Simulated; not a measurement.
## GeSi: Wannier-function calculation

- system: GeSi (Pmma, 4 atoms in the cell)
- method: maximally localised Wannier functions of PBE bands, plane waves, PAW, no spin polarisation

The structure was built on a prototype by a generator. The geometry comes from this level: r2SCAN. It belongs to a series of runs on one base structure; here: anion p. Figures and captions count atoms from 1; the log counts them from 0 in places.

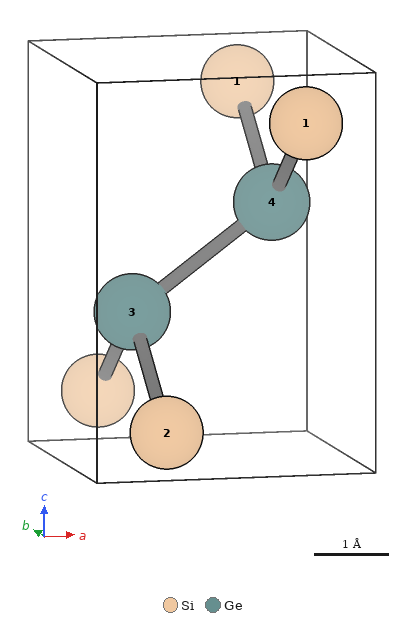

Figure 1. The input geometry (ball-and-stick view of the cell of the calculation, seen slightly off an axis; atoms are numbered from 1 in the order of the input). An atom can appear more than once, as a periodic image.

Summary:

```csv
quantity,value
outcome,converged
space group (tolerance 0.01 Å),Pmma (51)
electrons treated,36
free energy,−9861.4761 eV
total spread of the Wannier functions,23.165 Å²
Fermi energy,7.496 eV
gap on the k-point mesh,0.37 eV
hardware,"4 threads of Arm Neoverse V1, 24 GiB of memory available, shared host"
wall time,5.5 s (CPU time 21 s)
peak memory,0.41 GiB
```

The input:
```yaml
crystal:
  lattice:
    - [3.925281352, 0.0, 0.0]
    - [0.0, 3.9305886215, 0.0]
    - [0.0, 0.0, 5.5368564576]
  atoms:
    - { symbol: Si, position: [0.75, 0.0, 0.8799877308] }
    - { symbol: Si, position: [0.25, 0.0, 0.1200122692] }
    - { symbol: Ge, position: [0.25, 0.5, 0.3693836835] }
    - { symbol: Ge, position: [0.75, 0.5, 0.6306163165] }
kpoints:
  mp_grid: { grid: [6, 6, 4] }
  band_path:
    path:
      - [[0.0, 0.0, 0.0], [0.5, -2.408505879617e-34, 3.083745658139e-34], [0.5, 0.5, 1.109209940611e-33], [-3.314666718199e-51, 0.5, 8.008353747972e-34], [0.0, 0.0, 0.0], [1.805184444151e-50, 5.683329062728e-51, 0.5], [0.5, -2.408505879617e-34, 0.5], [0.5, 0.5, 0.5], [1.805184444151e-50, 0.5, 0.5], [1.805184444151e-50, 5.683329062728e-51, 0.5]]
      - [[0.5, -2.408505879617e-34, 3.083745658139e-34], [0.5, -2.408505879617e-34, 0.5]]
      - [[-3.314666718199e-51, 0.5, 8.008353747972e-34], [1.805184444151e-50, 0.5, 0.5]]
      - [[0.5, 0.5, 1.109209940611e-33], [0.5, 0.5, 0.5]]
    npoints: 10
hamiltonian:
  xc: pbe
scf:
  occupations: { method: fixed }
  n_extra_bands: 6
output:
  forces: false
  stress: false
  eigenvalues: true
  wannier:
    kmesh: [4, 4, 4]
    projections: [{ species: Ge, l: p, shell: 4 }]
    minimise: true
    write_hr: true
    conv_tol: 1.0e-08
    max_iter: 3000
  write_density: true
  write_potential: true
  elf: true
  volumetric_format: npy
```

File wannier.win:
```
! dft wannier90 interface
! projections by site (counted from 0) and shell: 2 4P, 3 4P
! states of the run's bands (counted from 1): combinations of 11-24
! their least projectability: 0.5687
num_bands = 6
num_wann  = 6
num_iter  = 2000
conv_tol = 1e-8
conv_window = 5
guiding_centres = true
write_hr = true

begin unit_cell_cart
Ang
              3.925281352                      0.0                      0.0
                      0.0             3.9305886215                      0.0
                      0.0                      0.0             5.5368564576
end unit_cell_cart

begin atoms_frac
Si                      0.75                      0.0             0.8799877308
Si                      0.25                      0.0             0.1200122692
Ge                      0.25                      0.5             0.3693836835
Ge                      0.75                      0.5             0.6306163165
end atoms_frac

mp_grid = 4 4 4
```

Launch command:
```bash
dft run input.yaml --threads 4 --pin off --max-ram 3686MiB --backend cpu --events-out ev --progress --plain --runs-dir out
```

What the program printed:
```
scf.n_extra_bands = 6 over 18 filled bands (N_el = 36.0): the run solves 24 bands
Engine: dft, aarch64-unknown-linux-gnu
Pseudopotentials: kind: paw
Pseudopotential: Si, paw, valence charge 4, recommended cutoff 420 eV (normal), Si.paw
Pseudopotential: Ge, paw, valence charge 14, recommended cutoff 420 eV (normal), Ge.paw
Functional definition: PBE
  parameter kappa = 0.804
  parameter beta = 0.06672455060314922
  exchange = pbe_x(kappa = kappa, mu = beta*pi^2/3)
  correlation = pbe_c(beta = beta)
Crystal: 4 atoms, lattice volume = 85.426 Å³
Basis set: ecut = 420 eV, 1691 PW (Γ)
Bands: 24, of which v1, the nominal top of the filled ones, is band 18 counted from 1 (17 counted from 0)
Symmetry: 8 space group operations
Space group: Pmma (ITA 51), of the structure as read, at distance tolerance 4.4e-5 Å
k-points: 48 of 144
Non-local potential: Si, projectors of the file, l = 0: 2, l = 1: 2, l = 2: 2
Non-local potential: Ge, projectors of the file, l = 0: 2, l = 1: 2, l = 2: 3, l = 3: 1
PAW form: soft (Blöchl's): semilocal exchange-correlation on the pseudo side does not see the compensation charge
PAW one-centre angular grid: Si, 110 points (default); XC on 64 Gauss nodes
PAW one-centre angular grid: Ge, 590 points (default); XC on 64 Gauss nodes
Initial density: superposition of atomic densities (neutral atoms: chi_scale 0, normalization atom), corrected by the library's trained network
Initial wavefunctions: pseudopotential atomic-orbital guess
Functional: x = pbe(κ = 0.804, μ = 0.2195149727645171), c = pbe(β = 0.06672455060314922)
SCF iter   1: F=—  HF=-9861.476725 eV  |F-HF|=—  |Δ(HF+E_count)|=         —  Δρ=1.10e-3  dr2=8.87e-4  ethr=1.77e-3  ⟨swp⟩=4.0  Hψ=4624  notcnv=0  defer=181
preconditioner: auto → Resta (q_TF=auto, 2.362 Å⁻¹)  ε∞=4.3  [insulator: Δε(μ)=0.372 eV  Ē_g=8.846 eV  n_scr=20 (ndim 8)  ℏωp=16.1 eV  f_vac=0.004  ε∞_Penn≈4.3]
SCF iter   2: F=—  HF=-9861.476097 eV  |F-HF|=—  |Δ(HF+E_count)|=   6.27e-4  Δρ=7.42e-4  dr2=3.68e-4  ethr=2.46e-6  ⟨swp⟩=2.0  Hψ=2496  notcnv=0  defer=192
SCF iter   3: F=—  HF=-9861.476058 eV  |F-HF|=—  |Δ(HF+E_count)|=   3.96e-5  Δρ=3.80e-4  dr2=1.27e-4  ethr=1.02e-6  ⟨swp⟩=2.0  Hψ=1553  notcnv=0  defer=184
SCF iter   4: F=—  HF=-9861.476101 eV  |F-HF|=—  |Δ(HF+E_count)|=   4.32e-5  Δρ=1.62e-4  dr2=2.49e-5  ethr=3.54e-7  ⟨swp⟩=2.9  Hψ=1980  notcnv=0  defer=130
SCF iter   5: F=—  HF=-9861.476106 eV  |F-HF|=—  |Δ(HF+E_count)|=   4.78e-6  Δρ=7.73e-5  dr2=3.50e-6  ethr=6.93e-8  ⟨swp⟩=3.0  Hψ=2006  notcnv=0  defer=82
SCF iter   6: F=-9861.476105 eV  HF=-9861.476105 eV  |F-HF|=3.42e-9  |Δ(HF+E_count)|=   8.03e-7  Δρ=5.76e-6  dr2=5.56e-8  ethr=2.78e-10  ⟨swp⟩=6.5  Hψ=5364  notcnv=0
SCF 1 converged in 6 iterations: F = -9861.476105 eV  dr2 = 5.56e-8
  greatest PAW one-centre occupation: 0.998 electrons in one spin orbital (limit 2), on the Ge atom at site 3 (counted from 0), in its partial waves of l = 2
NSCF: frozen V_eff on 124 k-points
NSCF: frozen V_eff on 31 k-points
the Wannier pass solved 31 of the 64 points of its mesh, and has the states at the others by symmetry: states obtained by the crystal's operations at points that were solved too leave a residual of 2.31e-13 eV (read by the count's bands and the next), within 1.11e-5 eV
NSCF: frozen V_eff on 31 k-points
the Wannier pass solved 31 of the 64 points of its mesh, and has the states at the others by symmetry: states obtained by the crystal's operations at points that were solved too leave a residual of 1.76e-13 eV (read by the count's bands and the next), within 1.11e-5 eV
SCF converged after 6 iterations
Free energy (F): -9861.476105 eV
Harris-Foulkes:  -9861.476105 eV  (|F-HF|=3.42e-9)
Internal energy: -9861.476105 eV  (E = F + TS)
E sigma→0 (E₀):  -9861.476105 eV
Fermi energy:    7.496018 eV
--- Per-component energies (eV) ---
  E_band       = -304.500219
  E_kinetic    = 303.749647
  E_local      = -5649.743205  (includes V_loc(G=0)·N_el)
  E_nonlocal   = 889.661741
  E_hartree    = 2503.461745
  E_xc         = -261.563501
  E_vxc        = -222.811824  (∫ρ·V_xc dr)
  E_paw        = -5066.010893  (= ΣΔE_a)
  E_vpaw       = -632.271598  (= ΣTr[D̂ρ^β])
  E_aug_tail   = 0.000590  (compensation charges beyond the density's cutoff)
  E_ewald      = -2581.032229
  E_smearing   = -0.000000  (= −TS)
  E_closure    = -0.000000  (closes the sum)
  Σ components = -9861.476105   (vs F -9861.476105, Δ=0.00e0)
--- Band table (eV; the first three rows and the last of 48) ---
  k-point 0: bands = ["-17.0796", "-16.9935", "-16.9816", "-16.9489", "-16.9359", "-16.8862", "-16.8421", "-16.8357", "-16.8287", "-16.7642", "-4.9333", "-0.9255", "-0.8406", "4.4504", "4.4584", "7.3851", "7.4341", "7.4960", "8.0759", "8.2679", "9.1282", "9.9850", "10.0004", "10.0940"]
  k-point 1: bands = ["-17.0794", "-16.9934", "-16.9818", "-16.9489", "-16.9357", "-16.8865", "-16.8422", "-16.8358", "-16.8284", "-16.7644", "-4.6760", "-2.5731", "1.1314", "4.6970", "4.7154", "5.7033", "6.5924", "6.6540", "7.9738", "8.9167", "9.6042", "10.6580", "11.1574", "11.1614"]
  k-point 2: bands = ["-17.0792", "-16.9934", "-16.9819", "-16.9489", "-16.9354", "-16.8867", "-16.8423", "-16.8358", "-16.8281", "-16.7647", "-4.0814", "-3.6559", "3.0189", "3.7497", "5.2230", "5.4312", "5.4975", "5.7460", "8.2294", "8.7335", "10.4294", "10.6233", "12.9068", "13.1794"]
  k-point 47: bands = ["-17.0407", "-17.0407", "-16.9568", "-16.9568", "-16.8921", "-16.8921", "-16.8545", "-16.8545", "-16.7970", "-16.7970", "-1.1308", "-1.1308", "-0.4167", "-0.4167", "3.5494", "3.5494", "3.6155", "3.6155", "11.7547", "11.7547", "11.9672", "11.9672", "12.1665", "12.1665"]
Wannier search: line search 1 of at most 3000: gauge-dependent spread (as the search counts it) 4.2904587 Å², largest recent change 1.1e0 Å² and fall left 2.4e-2 Å² against conv_tol 1.0e-8 Å², 0 stops escaped
WARN: [file] a band of the set crosses the run's gap, since the projections lie in filled bands at some points and in empty ones at others. For the bands on one side, type output.wannier.disentanglement.window
```

File rho_z.tsv:
```
# z_ang	rho[e/angstrom^3]
# format = dft-planar-average/11
# lattice	3.925281352	0.000000000	0.000000000
# lattice	0.000000000	3.930588622	0.000000000
# lattice	0.000000000	0.000000000	5.536856458
# sites	4
# site	14	2.943961014	0.000000000	4.872365750
# site	14	0.981320338	0.000000000	0.664490708
# site	32	0.981320338	1.965294311	2.045224433
# site	32	2.943961014	1.965294311	3.491632024
0.000000	2.120907e-1
0.138421	2.082064e-1
0.276843	1.981571e-1
0.415264	1.867904e-1
0.553686	1.781198e-1
0.692107	1.753067e-1
0.830528	1.790848e-1
0.968950	1.890841e-1
1.107371	2.033036e-1
1.245793	2.213859e-1
1.384214	2.497474e-1
1.522636	3.110261e-1
1.661057	4.651015e-1
1.799478	7.754993e-1
1.937900	1.143147e0
2.076321	1.253845e0
2.214743	9.864883e-1
2.353164	6.129870e-1
2.491585	3.766099e-1
2.630007	2.800279e-1
2.768428	2.567066e-1
2.906850	2.800279e-1
3.045271	3.766099e-1
3.183692	6.129870e-1
3.322114	9.864883e-1
3.460535	1.253845e0
3.598957	1.143147e0
3.737378	7.754993e-1
3.875800	4.651015e-1
4.014221	3.110261e-1
4.152642	2.497474e-1
4.291064	2.213859e-1
4.429485	2.033036e-1
4.567907	1.890841e-1
4.706328	1.790848e-1
4.844749	1.753067e-1
4.983171	1.781198e-1
5.121592	1.867904e-1
5.260014	1.981571e-1
5.398435	2.082064e-1
```

File v_z.tsv:
```
# z_ang	v_es[eV]	v_tot[eV]
# format = dft-planar-average/11
# xc	pbe
# density_cutoff_ev	1680
# datasets	Si=:simpson_from_first_knot:soft	Ge=:simpson_from_first_knot:soft
# lattice	3.925281352	0.000000000	0.000000000
# lattice	0.000000000	3.930588622	0.000000000
# lattice	0.000000000	0.000000000	5.536856458
# sites	4
# site	14	2.943961014	0.000000000	4.872365750
# site	14	0.981320338	0.000000000	0.664490708
# site	32	0.981320338	1.965294311	2.045224433
# site	32	2.943961014	1.965294311	3.491632024
0.000000	3.668045e0	-5.396504e0
0.138421	3.391866e0	-5.740753e0
0.276843	2.731005e0	-6.542493e0
0.415264	2.054383e0	-7.331608e0
0.553686	1.606784e0	-7.834338e0
0.692107	1.510965e0	-7.934095e0
0.830528	1.804425e0	-7.592748e0
0.968950	2.415341e0	-6.886917e0
1.107371	3.142665e0	-6.043007e0
1.245793	3.685029e0	-5.435390e0
1.384214	3.912580e0	-5.273262e0
1.522636	3.793621e0	-5.552463e0
1.661057	3.443443e0	-6.062359e0
1.799478	3.073507e0	-6.546835e0
1.937900	2.816993e0	-6.852066e0
2.076321	2.779311e0	-6.886125e0
2.214743	2.985867e0	-6.627904e0
2.353164	3.380471e0	-6.129791e0
2.491585	3.828291e0	-5.536590e0
2.630007	4.125598e0	-5.106493e0
2.768428	4.202640e0	-4.980290e0
2.906850	4.125598e0	-5.106493e0
3.045271	3.828291e0	-5.536590e0
3.183692	3.380471e0	-6.129791e0
3.322114	2.985867e0	-6.627904e0
3.460535	2.779311e0	-6.886125e0
3.598957	2.816993e0	-6.852066e0
3.737378	3.073507e0	-6.546835e0
3.875800	3.443443e0	-6.062359e0
4.014221	3.793621e0	-5.552463e0
4.152642	3.912580e0	-5.273262e0
4.291064	3.685029e0	-5.435390e0
4.429485	3.142665e0	-6.043007e0
4.567907	2.415341e0	-6.886917e0
4.706328	1.804425e0	-7.592748e0
4.844749	1.510965e0	-7.934095e0
4.983171	1.606784e0	-7.834338e0
5.121592	2.054383e0	-7.331608e0
5.260014	2.731005e0	-6.542493e0
5.398435	3.391866e0	-5.740753e0
```

File wannier.spreads.toml:
```
omega_i_ang2 = 20.057109513623274
omega_d_ang2 = 0.22678084610592927
omega_od_ang2 = 2.881394486578521
omega_total_ang2 = 23.165284846307724
least_projectability = 0.5687142051819225
b_vectors_match_mmn = true
n_iter = 22
converged = true
rejected_fitted_steps = 0

[[wannier]]
r = [0.9813203380203296, 1.2941394433842321, 1.4644713673084844]
spread = 3.460791831643305

[[wannier]]
r = [2.9439610139906027, 2.636449177379273, 4.072385089492563]
spread = 3.460791832645427

[[wannier]]
r = [0.9813203379996734, 2.636449175082688, 1.4644713657260524]
spread = 3.460791837906747

[[wannier]]
r = [2.943961013970633, 1.294139448643926, 4.072385091277306]
spread = 3.460791838411655

[[wannier]]
r = [2.9439610140831936, 1.965294310759882, 3.403467720384278]
spread = 4.6610587511565065

[[wannier]]
r = [0.981320338001069, 1.965294308467221, 2.1333887386185286]
spread = 4.661058754544282

[[curvature_check]]
after_line_search = 10
omega_tilde_before_ang2 = 4.247091749211447
krylov_steps = 35
lowest_ritz_value_ang2 = -2.298875719576205
residual_ang2 = 1.0385218789810415e-17
settled = true
first_negative_step = 3
curvature_along_ang2 = -2.2944685368228117
angle_rad = 0.9755872732027263
omega_tilde_after_ang2 = 3.3570928404034746
outcome = "escaped"

[[curvature_check]]
after_line_search = 22
omega_tilde_before_ang2 = 3.10817533268445
krylov_steps = 32
lowest_ritz_value_ang2 = 4.357459654117714
residual_ang2 = 2.294761697003145e-8
settled = true
outcome = "no-negative-curvature"
```

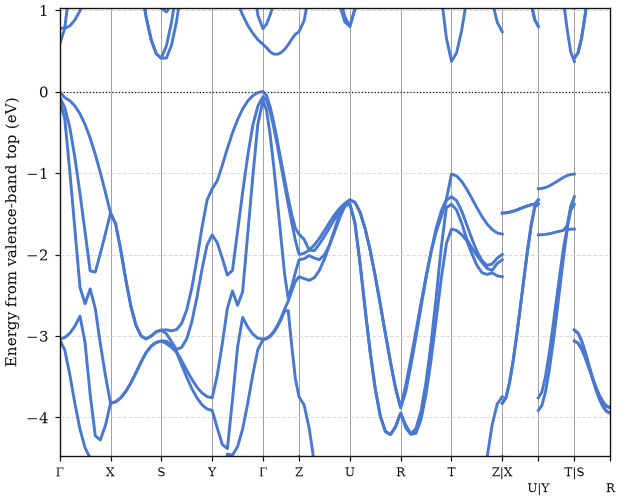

Figure 2. Band structure along Γ–X–S–Y–Γ–Z–U–R–T–Z|X–U|Y–T|S–R, with energies from the valence-band top. There is a gap of 0.37 eV on this path, indirect, from Γ to T.

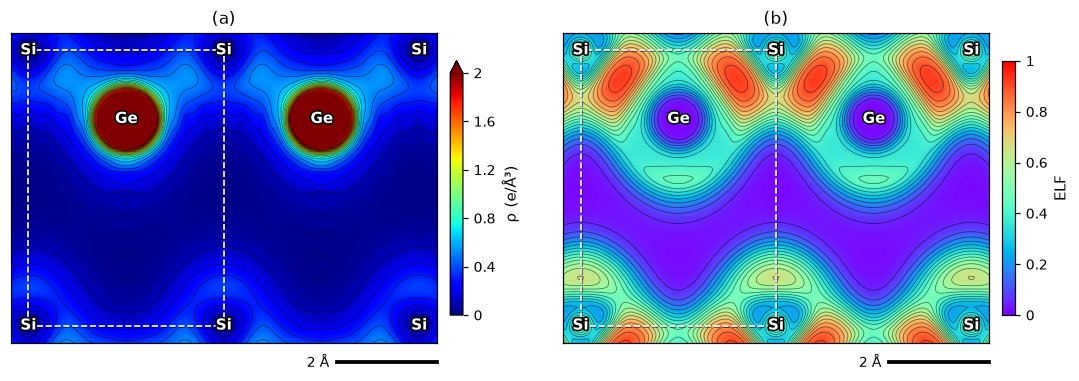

Figure 3. (a) valence pseudo-density; (b) ELF on the (100) plane of the conventional cell. Atoms in the plane: Si and Ge. Si–Ge (2.40 Å): the density is about 0.54 e/Å³ at the midpoint; the ELF peaks at about 0.95 between the atoms, as expected for localised, shared-pair bonding. Away from the nuclei the density in this plane falls to 0.01 e/Å³ at its lowest. In a PAW calculation such maps are meaningful between the atoms, not at the nuclei.

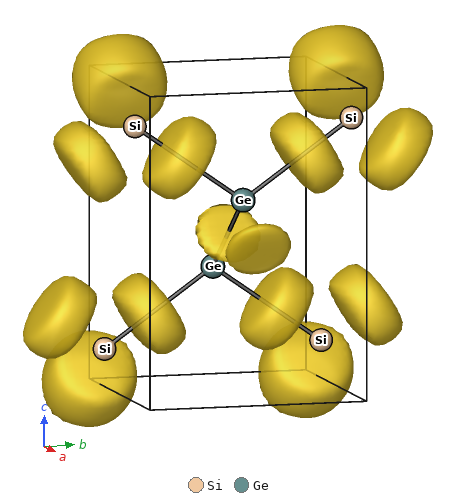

Figure 4. Isosurface of the electron localisation function at 0.7 (yellow), seen slightly off an axis. Core shells and regions of very low density are left out. Sticks mark near contacts. The outline is the cell set on symmetry axes. Si–Ge (2.40 Å): the ELF peaks at about 0.95 between the atoms, which marks a covalent bond.
